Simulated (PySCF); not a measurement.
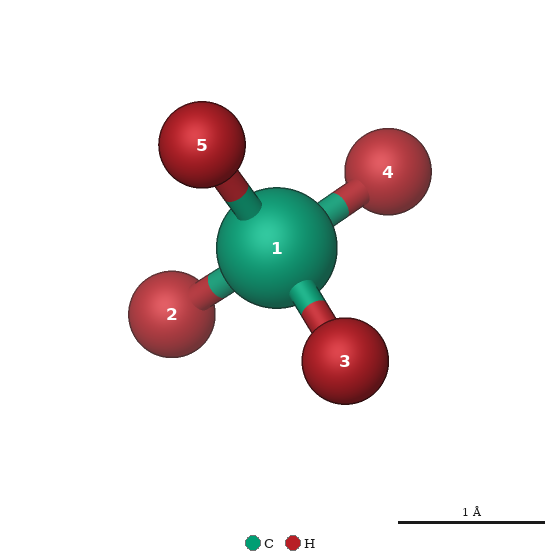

Orthographic view with a scale bar. The computed structure is the end point of a PBE0-D4/def2-TZVP optimisation. No frequency run is at hand to confirm it as a minimum.

Write Cartesian coordinates in Å in the frame of the picture: x to the right, y up, z towards the viewer, origin at the mean of the atomic positions.

```xyz
5
CH4
C    0.00   0.00   0.00
H   -0.72  -0.46  -0.68
H    0.47  -0.78   0.60
H    0.76   0.52  -0.58
H   -0.51   0.71   0.65
```

Cost: a run of the PBE0-D4/def2-TZVP relaxation behind this (5 atoms in its input) took 3.9 s of wall time on 4 threads of Arm Neoverse V2. The host was shared with other jobs.
